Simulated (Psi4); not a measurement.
# CdNH2F (SMILES [NH2][Cd][F]): MP2/def2-TZVP (core potential)

What is the vertical ionisation energy of CdNH2F at MP2/def2-TZVP (core potential)? 

Program for the calculation: Psi4 1.11.

2 further runs of the same task are left out: 2 set aside as unsound or not needed.

## 1. The structure to begin with

The species is CdNH2F (5 atoms), meant as a singlet with charge 0. SMILES: `[NH2][Cd][F]`. The coordinates come from a PBE0-D4/def2-TZVP relaxation.

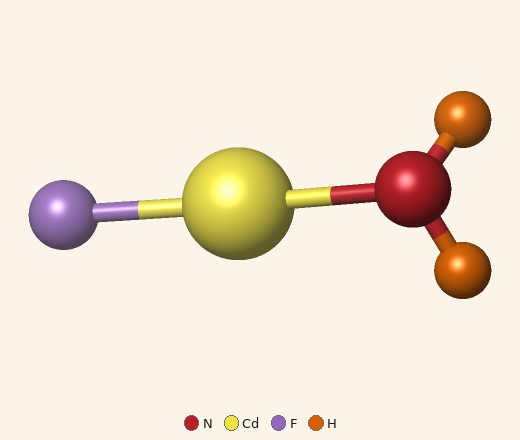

Viewed from a chosen angle; nitrogen red, cadmium yellow, fluorine purple, hydrogen orange.

## 2. A single-point energy at MP2/def2-TZVP (core potential)

cdfh2n.py reads:

```python
import psi4

psi4.set_memory(1600000000)
psi4.set_num_threads(1)
psi4.core.set_output_file('output.dat', False)

mol = psi4.geometry("""
0 1
N     -0.333400     0.922000    -0.346300
Cd     0.604700    -0.740300     0.245400
F      1.652200    -2.274900     0.787100
H     -0.955600     0.728600    -1.123800
H     -0.917900     1.290800     0.396200
units angstrom
symmetry c1
""")

options = {'basis': 'def2-TZVP', 'reference': 'rhf', 'puream': True, 'e_convergence': 1e-09, 'd_convergence': 1e-08, 'scf_type': 'pk', 'num_frozen_docc': 2, 'mp2_type': 'conv'}
psi4.set_options(options)

E = psi4.energy('mp2', molecule=mol)
print('E =', round(E, 9))
```

The run is started by

```sh
$ python cdfh2n.py
```

output.dat:

```text
[...]
    !!!  WARNING: ECP capability is in beta. Please check occupations closely.  !!!
[...]
  Running in c1 symmetry.
[...]
  Nuclear repulsion =  112.883639592005480
[...]
  Multiplicity = 1
[...]
  Nalpha       = 19
  Nbeta        = 19
[...]
    Number of basis functions: 114
[...]
   @RHF iter   1:  -321.73975349569184   -1.35991e+00   6.56576e-03 ADIIS/DIIS
[...]
   @RHF iter  13:  -321.98716460592630   -1.23350e-11   7.17603e-09 DIIS
[...]
    Orbital Energies [Eh]
    ---------------------
    Doubly Occupied:
       1A    -26.183876     2A    -15.535954     3A     -4.854088
       4A     -3.224943     5A     -3.223906     6A     -3.218202
       7A     -1.451784     8A     -1.100619     9A     -0.782546
      10A     -0.782229    11A     -0.778107    12A     -0.777675
      13A     -0.777202    14A     -0.615906    15A     -0.540667
      16A     -0.537894    17A     -0.537655    18A     -0.487127
      19A     -0.391306
[...]
  @RHF Final Energy:  -321.98716460592630
   => Energetics <=
    Nuclear Repulsion Energy =            112.8836395920054798
    One-Electron Energy =                -738.1382404905766634
    Two-Electron Energy =                 303.2674362926449021
    Total Energy =                       -321.9871646059262957
[...]
 Multipole Moments:
 ------------------------------------------------------------------------------------
     Multipole            Electronic (a.u.)      Nuclear  (a.u.)        Total (a.u.)
 ------------------------------------------------------------------------------------
 L = 1.  Multiply by 2.5417464519 to convert [e a0] to [Debye]
 Dipole X            :          1.1716254           -2.1833674           -1.0117421
 Dipole Y            :         -3.1111887            3.6366138            0.5254251
 Dipole Z            :          1.1223773           -1.2916126           -0.1692353
 Magnitude           :                                                    1.1525338
[...]
	SCS-MP2 Total Energy (a.u.)        :  -322.91013783345534
	SOS-MP2 Total Energy (a.u.)        :  -322.81118113593107
	SCSN-MP2 Total Energy (a.u.)       :  -322.50965596885430
[...]
	SOS-PI-MP2 Total Energy (a.u.)     :  -322.94851722426517
[...]
	MP2 Total Energy (a.u.)            :  -322.97071514016966
[...]
```

On the terminal:

```text
Memory set to   1.490 GiB by Python driver.
  Threads set to 1 by Python driver.
E = -322.97071514
```

It took 13 s on 1 thread of Intel Xeon Platinum 8259CL at 2.50GHz (Skylake/Cascade Lake), shared host; peak memory 0.91 GiB.

## 3. The doublet cation

input.dat reads:

```
memory 1600 mb

molecule m {
  1 2
  N     -0.63003469     1.74232749    -0.65441216
  Cd     1.14271739    -1.39896425     0.46373879
  F      3.12220550    -4.29893796     1.48740343
  H     -1.80582228     1.37685445    -2.12367422
  H     -1.73457961     2.43925848     0.74870949
  units au
  symmetry c1
}

set {
  reference       uhf
  puream          true
  e_convergence   1e-09
  d_convergence   1e-08
  scf_type        pk
  num_frozen_docc 2
  mp2_type        conv
  maxiter         200
}

result, w = energy('mp2/def2-TZVP', return_wfn=True)
```

The run is started by

```sh
$ psi4 -i input.dat -o output.dat -n 1
```

output.dat:

```text
[...]
    !!!  WARNING: ECP capability is in beta. Please check occupations closely.  !!!
[...]
  Running in c1 symmetry.
[...]
  Nuclear repulsion =  112.883639664950906
[...]
  Multiplicity = 2
[...]
  Nalpha       = 19
  Nbeta        = 18
[...]
    Number of basis functions: 114
[...]
   @UHF iter   1:  -321.54431704158975   -1.15176e+00   4.72388e-03 DIIS/ADIIS
[...]
   @UHF iter  17:  -321.68642019143084   -3.18323e-12   6.89525e-09 DIIS
[...]
   @S^2 Observed:                7.594474169E-01
[...]
    Orbital Energies [Eh]
    ---------------------
    Alpha Occupied:
       1A    -26.360425     2A    -15.933448     3A     -5.099763
       4A     -3.470820     5A     -3.469866     6A     -3.466636
       7A     -1.622247     8A     -1.509335     9A     -1.045165
      10A     -1.039564    11A     -1.030684    12A     -1.021843
      13A     -1.021779    14A     -0.966890    15A     -0.877391
      16A     -0.828862    17A     -0.709628    18A     -0.709562
      19A     -0.707565
    Alpha Virtual:
      20A     -0.166225    21A     -0.113364    22A     -0.106237
      23A     -0.063380    24A     -0.015545    25A      0.039687
[...]
  @UHF Final Energy:  -321.68642019143084
   => Energetics <=
    Nuclear Repulsion Energy =            112.8836396649509055
    One-Electron Energy =                -728.4614268686465266
    Two-Electron Energy =                 293.8913670122647659
    Total Energy =                       -321.6864201914308410
  UHF NO Occupations:
  HONO-2 :   17  A 1.9989638
  HONO-1 :   18  A 1.9974332
[...]
 Multipole Moments:
 ------------------------------------------------------------------------------------
     Multipole            Electronic (a.u.)      Nuclear  (a.u.)        Total (a.u.)
 ------------------------------------------------------------------------------------
 L = 1.  Multiply by 2.5417464519 to convert [e a0] to [Debye]
 Dipole X            :         -0.3583653           -2.1833675           -2.5417327
 Dipole Y            :         -0.7049532            3.6366138            2.9316606
 Dipole Z            :          0.2701295           -1.2916126           -1.0214831
 Magnitude           :                                                    4.0122895
[...]
	SCS-MP2 Total Energy (a.u.)        :  -322.54941825545859
	SOS-MP2 Total Energy (a.u.)        :  -322.45711114273126
	SCSN-MP2 Total Energy (a.u.)       :  -322.17380174663123
[...]
	SOS-PI-MP2 Total Energy (a.u.)     :  -322.58555963461470
[...]
	MP2 Total Energy (a.u.)            :  -322.60558398902992
[...]
```

It took 17 s on 1 thread of Intel Xeon Platinum 8259CL at 2.50GHz (Skylake/Cascade Lake), shared host; peak memory 0.91 GiB.

## 4. Summary of results

At MP2/def2-TZVP (core potential), 2 core orbitals frozen:

| quantity | value |
| --- | --- |
| singlet CdNH2F: total energy | -322.97072 Eh |
| singlet CdNH2F: HOMO energy (Hartree–Fock orbitals) | -10.65 eV |
| singlet CdNH2F: LUMO energy (Hartree–Fock orbitals) | 1.32 eV |
| singlet CdNH2F: HOMO–LUMO gap (Hartree–Fock orbitals) | 11.97 eV |
| singlet CdNH2F: correlation energy (2 core orbitals frozen) | -983.6 mEh |
| doublet cation: total energy | -322.60558 Eh |
| doublet cation: HOMO energy (Hartree–Fock orbitals) (highest over α and β) | -19.24 eV |
| doublet cation: LUMO energy (Hartree–Fock orbitals) (lowest over α and β) | -6.64 eV |
| doublet cation: correlation energy (2 core orbitals frozen) | -919.2 mEh |
| doublet cation: ⟨S²⟩ of the reference determinant | 0.759 |
| vertical ionisation energy (to the doublet cation) | 9.936 eV |

The vertical ionisation energy comes to 9.94 eV (229 kcal/mol).
